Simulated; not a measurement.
C$_{2}$HFSi (SMILES [C]=C=[SiH]F)

Input file:

```
basis:
  gaussian: {orbitals: def2-TZVPD}
crystal:
  periodic: [false, false, false]
  atoms:
    - {symbol: C, position_ang: [-2.694153, 0.082381, 0.273106]}
    - {symbol: C, position_ang: [-1.883550, 0.763667, -0.440768]}
    - {symbol: F, position_ang: [0.605559, 1.785637, -1.538883]}
    - {symbol: Si, position_ang: [-0.994749, 1.751614, -1.468933]}
    - {symbol: H, position_ang: [-1.474482, 2.731675, -2.458912]}
hamiltonian: {xc: pbe0}
output: {forces: true, orbitals: {seedname: orbitals}}
```

Launched as:

```sh
dft run input.yaml --threads 1 --pin off --max-ram 2610MiB --events-out events.jsonl --progress --plain --runs-dir runs
```

Geometry: PBE0-D3(BJ)/def2-SVP.

The calculation used an electronic-structure code, isolated molecule in a Gaussian basis; Kohn-Sham density functional theory, functional PBE0.

Q: What will maps of the electron density and electron localisation function show?

A: C–C (1.28 Å): the density is about 2.6 e/Å³ at the midpoint; the ELF peaks at about 0.90 between the atoms: a multiple bond.
Si–F (1.60 Å): the density is about 1.2 e/Å³ at the midpoint; the ELF peaks at about 0.85 in the valence shell of F, 0.6 Å from its nucleus, and is about 0.40 at the midpoint.
C–Si (1.68 Å): ρ at the midpoint is about 1.2 e/Å³; the ELF peaks at about 0.90 between the atoms: localised, covalent bonding.
Si–H (1.47 Å): ρ is about 0.87 e/Å³ halfway; the ELF climbs to about 1 towards the hydrogen, as it does in any bond to H.

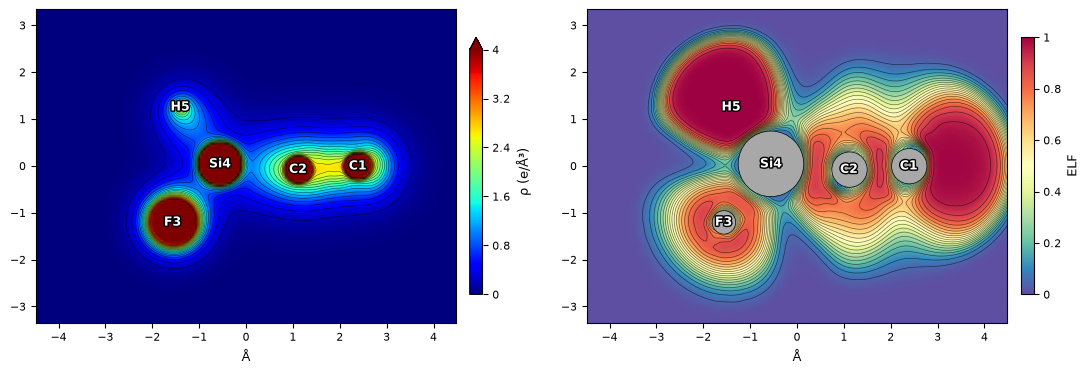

Computed electron density and electron localisation function on the molecular plane, in this order. Grey discs cover the atomic cores in the ELF map. 

The run behind this (5 atoms in its input) took 6.9 s on one thread of AMD EPYC 7R43 (Zen 3). The host was shared, so the time is rough. The program was a development build.
